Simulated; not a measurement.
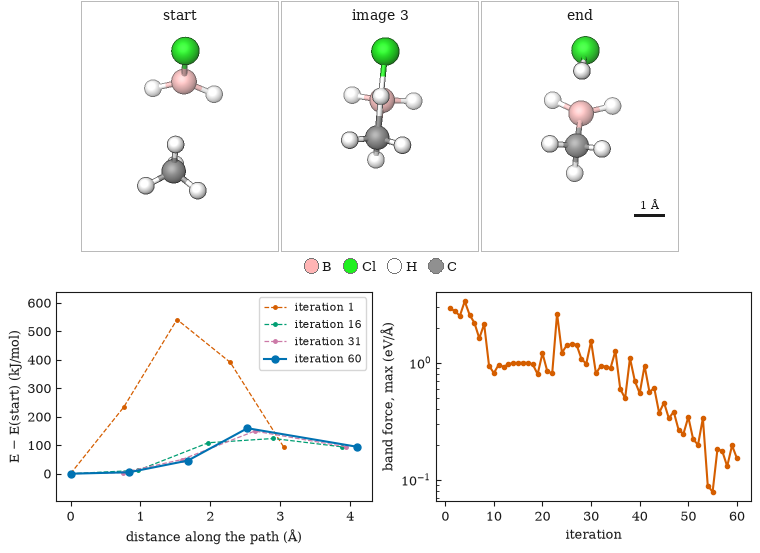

NEB run on CH6BCl, made up of BH₂Cl and CH4. Images are numbered from 0 (start) to 4 (end). The plot follows the band through its iterations. A ball-and-stick model, seen from a free direction.

These are results of RKS B3LYP-D4/def2-SVP, not measurements. Run with 3 movable images; climbing image.

Question: Judge this run.

Answer: The result isn't final. The band hadn't converged when the run stopped after 60 iterations. The largest component of the band force went from 2.9 to 0.15 eV/Å. The barrier read from it is provisional, though the highest image hardly moved in the last two iterations. The largest force component is 0.27 eV/Å at the start and 0.33 eV/Å at the end; unless such forces sit on atoms held in place, that end is no minimum, and the barrier measured from it can be far off. The first iteration put the highest image at 541.7 kJ/mol. Forward barrier 159.8 kJ/mol, backward barrier 65.3 kJ/mol, with image 3 at the top; the reaction energy is +94.5 kJ/mol.

Limits of the set-up: the start holds two separate molecules, 2.9 Å apart at their closest, whose relative position is a soft coordinate.

The run behind this (9 atoms in its input) lasted 3.7 min of wall time on 2 threads of Arm Neoverse V1. The command was `dft run in.yaml --threads 2 --pin off --events-out ev --progress --plain --max-ram 4352MiB`. The host was shared with other jobs. The program was a development build.
